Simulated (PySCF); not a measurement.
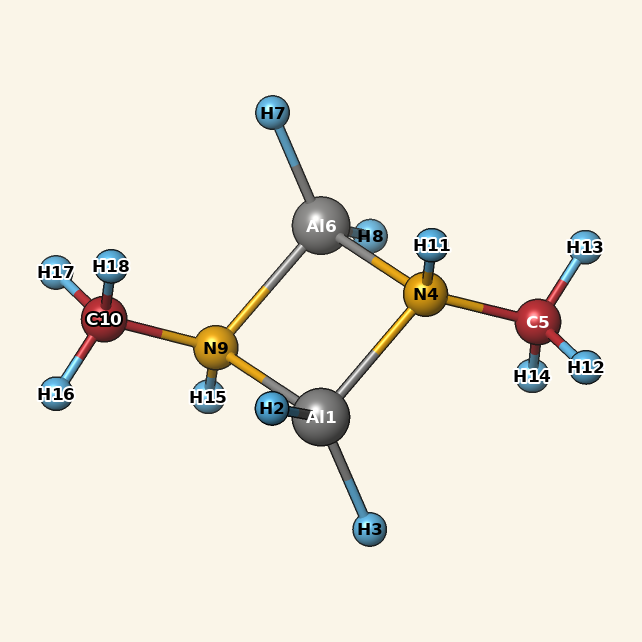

Computed geometry: PBE0-D3(BJ)/def2-SVP optimisation. No frequency run is at hand to confirm it as a minimum. Electric field gradients from the ground-state density, B3LYP/pcJ-1 (PySCF 2.14.0), non-relativistic apart from any core potentials.

Give the largest field-gradient component, the quadrupole coupling constant and the asymmetry for 27Al at Al1 (Q = 146.6 mb), 14N at N4 (Q = 20.44 mb), 14N at N9 (Q = 20.44 mb), 2H at H2 (Q = 2.86 mb), 2H at H3 (Q = 2.86 mb), 2H at H8 (Q = 2.86 mb), 2H at H11 (Q = 2.86 mb).

| atom | V_zz (a.u.) | e²qQ/h (MHz) | η |
| --- | --- | --- | --- |
| Al1 | −0.543 | −18.70 | 0.76 |
| N4 | −0.689 | −3.31 | 0.87 |
| N9 | −0.688 | −3.31 | 0.87 |
| H2 | 0.103 | 0.069 | 0.01 |
| H3 | 0.103 | 0.069 | 0.01 |
| H8 | 0.103 | 0.069 | 0.01 |
| H11 | 0.366 | 0.246 | 0.13 |

Run time: the B3LYP/pcJ-1 indirect spin-spin coupling run behind this (18 atoms in its input) took 86 s on one thread of Arm Neoverse V1, with a peak memory of 1.2 GiB. The host was shared with other jobs.
